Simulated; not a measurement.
**Ligand exchange: SiH2(CH3)2 + GaH2(NH2) → SiH2(CH3)(NH2) + GaH2(CH3)**

Species: SiH2(CH3)2 (dimethylsilane), singlet; GaH2(NH2), singlet; SiH2(CH3)(NH2), singlet; GaH2(CH3), singlet. The partners trade CH3 for NH2: Si–CH3 and Ga–NH2 bonds give way to Si–NH2 and Ga–CH3.

Shapes, held fixed at every level: PBE0-D4/def2-TZVP. Flexible molecules stand in one conformer, not always the lowest. Programs: an electronic-structure code. Electronic energies: no zero-point or thermal term.

```tsv
level	kind	ΔE (kJ/mol)	less CCSD(T)/def2-TZVPP	core time (sum over the molecules)
PBE-D4/def2-TZVPP	GGA	+23.1	+2.6	15 s
B3LYP-D4/def2-TZVPP	global hybrid	+18.9	-1.6	23 s
BHLYP-D4/def2-TZVPP	global hybrid	+15.6	-4.9	16 s
wB97M-V/def2-TZVPP	range-separated hybrid	+17.2	-3.3	60 s
CCSD/def2-SVP	coupled cluster or CI	+32.3	+11.8	–
CCSD/def2-TZVPP	coupled cluster or CI	+18.7	-1.8	–
CCSD(T)/def2-TZVPP	coupled cluster or CI	+20.5	0.0	3.6 min
```

The highest level, CCSD(T)/def2-TZVPP, gives ΔE = +20.5 kJ/mol; the levels span +15.6 to +32.3. The column of differences is taken from that level and isn't an error. No measured value is set beside it here. Relativity is left out for Ga unless named. Correlated rows may include outer-core shells of Ga, which these sets cover unevenly. Core time is wall time times threads, on shared x86 and Arm servers, and rough.

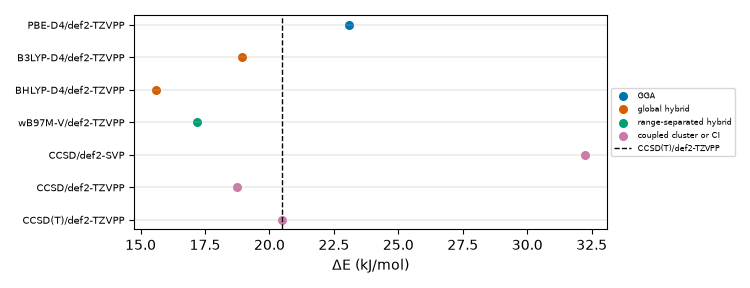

The values of the table, level by level.

Time and hardware: 27 timed runs behind this (inputs of 6 to 11 atoms) needed 0.4 to 96 s of wall time each (median 2.6 s), on 2 to 4 threads of AMD EPYC 9R45 (where recorded). Of these: CCSD(T)/def2-SVP single point (4 runs), 0.5 to 2 s each; PBE0-D4/def2-TZVP vibrational analysis (3 runs), 11 to 96 s each. The times give a sense of scale, and aren't a controlled comparison. Some hosts were shared, and the program was a development build.
